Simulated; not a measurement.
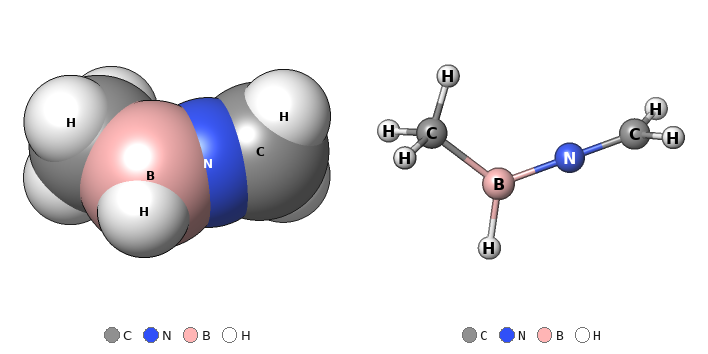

Both panels show the same species.

> Which formula does it have?

C₂H₆BN, 10 atoms: 2 carbon, 6 hydrogen, 1 boron and 1 nitrogen.

> Count the bonded pairs by element.

5 C–H, 1 C–N, 1 B–N, 1 C–B, 1 B–H. Sticks follow a distance rule.

> Give the symmetry (Schoenflies symbol).

Cs.

More results for the same structure follow; atom numbers are the same in all pictures, views and colours differ. The geometry was computed by an optimisation with PBE0-D4/def2-TZVP. No frequency run is at hand to confirm it as a minimum.

### Shape

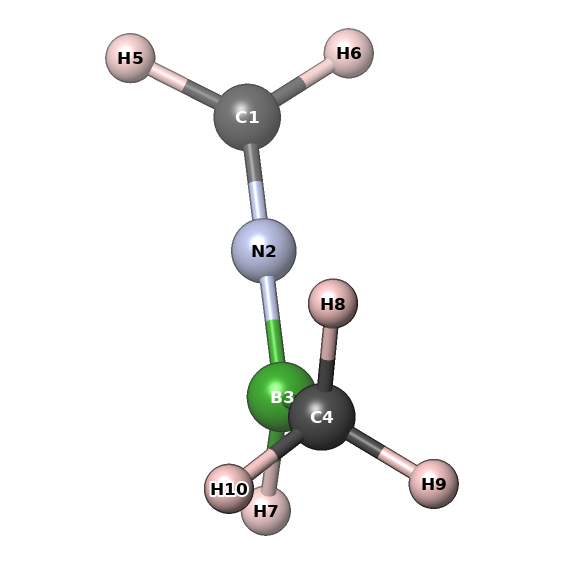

B3 lies behind C4. The molecule seen a little off the C4–B3 bond, C4 in front. Depth is shown by fading: the farther an atom, the more it takes the colour of the background. No frequency run is at hand to confirm it as a minimum.

> What is the torsion angle H8–C4–B3–N2? The sign is positive where the front bond must turn clockwise to cover the back bond.

0°, synperiplanar (eclipsed).

### Electronic properties

No frequency run is at hand to confirm it as a minimum. Method: RKS PBE0-D4/def2-TZVPP.

> What is the HOMO energy (Kohn–Sham orbital)?

−7.58 eV.

> Estimate the dispersion correction.

−11.4 kJ/mol.

> Estimate the LUMO energy (Kohn–Sham orbital).

−0.75 eV.

### Charges

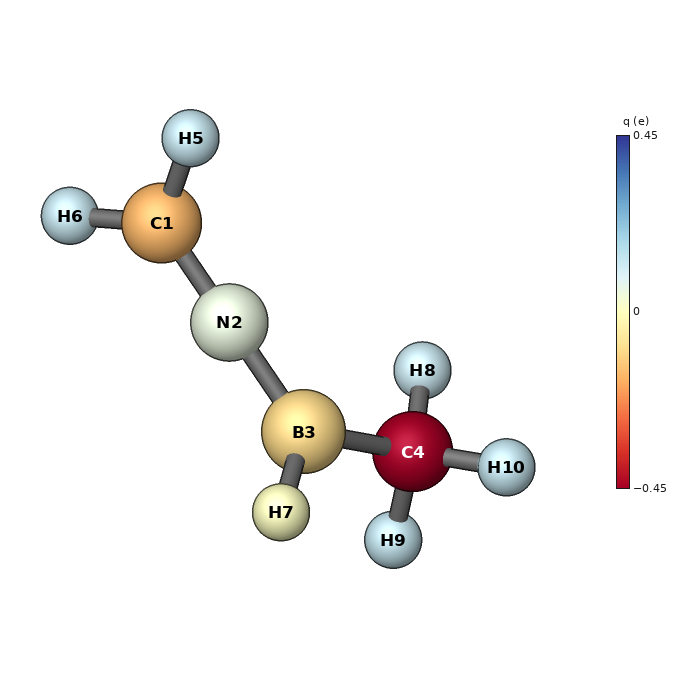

Atoms are coloured by their Mulliken charges. No frequency run is at hand to confirm it as a minimum. Method: RKS PBE0-D4/def2-TZVP.

Give the Mulliken charges atom by atom.

```csv
atom,value (e)
C1,−0.16
N2,0.05
B3,−0.10
C4,−0.44
H5,0.13
H6,0.13
H7,0.01
H8,0.12
H9,0.13
H10,0.13
```

### Dipole moment

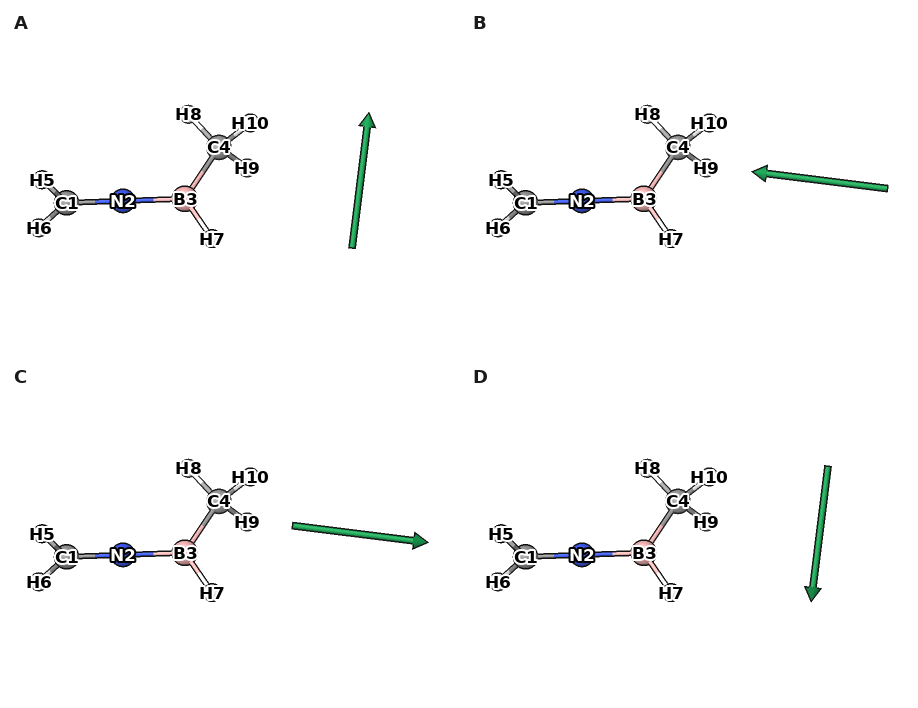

The same molecule four times, each with an arrow. No frequency run is at hand to confirm it as a minimum. Method: RKS PBE0-D4/def2-TZVP.

> Which arrow points along the dipole moment, from the negative to the positive end?

B. The dipole moment is 1.67 D; it points from the side of H9, H10 to the side of H5, H6 (the outermost atoms at the two ends).

Mulliken values depend strongly on the basis set and can even reverse the polarity of a bond.

Wall-clock times with 10 atoms in the input: PBE0-D4/def2-TZVPP, 2.7 s; PBE0-D4/def2-TZVP, 28 s. They ran on 2 threads of Arm Neoverse V2. Launch command: `dft run in.yaml --threads 2 --pin off --events-out ev --progress --plain --max-ram 4352MiB`. This isn't a like-for-like benchmark. The hosts were shared with other jobs. The program was a development build.
